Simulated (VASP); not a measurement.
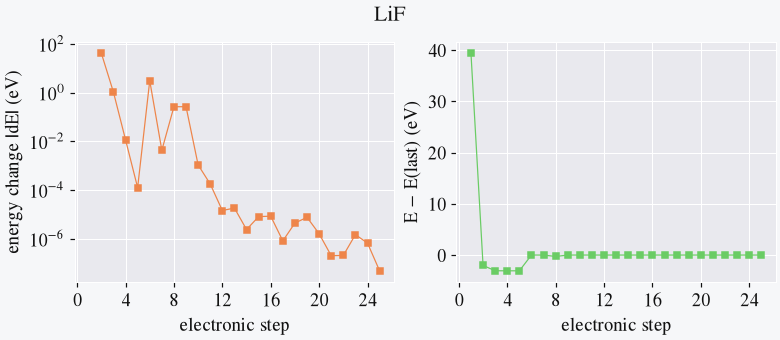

The plot shows the electronic steps of a calculation: energy change |dE|, free energy less its last value.

LiF (2 atoms in the cell), run with VASP.

INCAR
```
ENCUT = 520.000000
EDIFF = 1.00e-07
METAGGA = R2SCAN
PREC = Accurate
IBRION = -1
ISIF = 2
NBANDS = 12
NSW = 0
LASPH = .TRUE.
LCHARG = .FALSE.
LWAVE = .FALSE.
LREAL = .FALSE.
ALGO = Fast
ISMEAR = -4
SIGMA = 0.05
NELM = 98
```

KPOINTS
```
KPOINTS created by Atomic Simulation Environment
0
Gamma
10 10 10
0 0 0
```

POSCAR
```
Li F
 1.0000000000000000
    -0.0186235506000000    1.9961969043000001    1.9961969043000001
     1.9961969043000001   -0.0186235506000000    1.9961969043000001
     1.9961969043000001    1.9961969043000001   -0.0186235506000000
 Li  F
   1   1
Cartesian
  0.0000000000000000  0.0000000000000000  0.0000000000000000
  1.9868851289999998  1.9868851289999998  1.9868851289999998
```

How did this run end?

Converged, in 25 steps. The energy change falls unevenly and jumps up by a factor of two or more 5 times on the way down, most sharply at step 6 (by about 4 orders of magnitude). The jump at step 6 comes where the charge density, held fixed for the first 5 steps, starts to be updated.

What is the energy change at the start and at the end?

It starts near 40 and ends near 5 × 10⁻⁸ eV.

The VASP run behind this (2 atoms in its input) took 2 min of wall time on one MPI rank of Intel Xeon Platinum 8488C. Command: `mpirun -np 1 vasp_std`. The host was shared with other jobs, which can slow a run.
